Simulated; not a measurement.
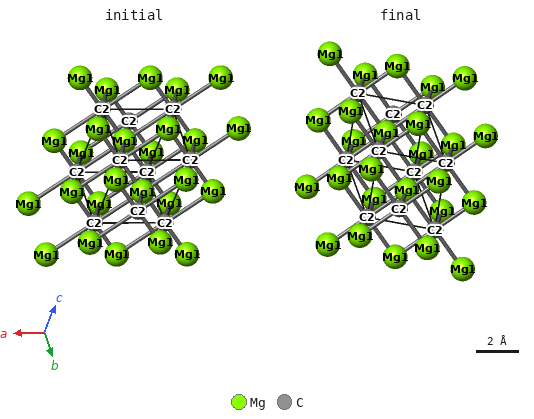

The structure of a crystal of MgC (a generated structure, set up in Immm) (coarse preliminary run) before (left) and after (right) a relaxation, at one scale.

The picture is a ball-and-stick view of the cell of the calculation, seen from a free direction.

Method: DFT PBE, scalar-relativistic, plane waves, PAW. (plane-wave cutoff 420 eV; k-point mesh 6 × 6 × 6; occupations gaussian; smearing width 0.1 eV; no spin polarisation; cell and atoms relaxed; force threshold 0.04 eV/Å; at most 70 steps)

**Summarise the run.**

The atoms keep their places relative to the cell (all moves are under 0.005 Å). The volume changes by −17.4 %, with a = b = c 3.359 → 3.301 Å (−1.7 %), α 112.7° → 130.8°, β 111.5° → 88.0°, γ 104.3° → 112.5°. Near-neighbour distances that change, for instance: Mg1–Mg1 3.721 → 2.749 Å, Mg1–C2 2.777 → 2.292 Å, Mg1–C2 (another image) 1.891 → 2.375 Å. The space group stays Immm (No. 71). The energy falls by 1.422 eV per cell of the calculation in 9 accepted moves (12 points after the start). All forces vanish by symmetry, so only the cell relaxes. The pressure goes from 15.37 to −0.03 GPa. The line search rejected the trial step at point 7 of the run, counted from 0. The SCF was repeated twice at an unchanged geometry on a basis and grid sized afresh for the cell, which shifted the energy by 22.5 meV per cell of the calculation at most. The run took 11 s on 1 thread of Arm Neoverse V2, on a shared host, peak memory 0.28 GiB.
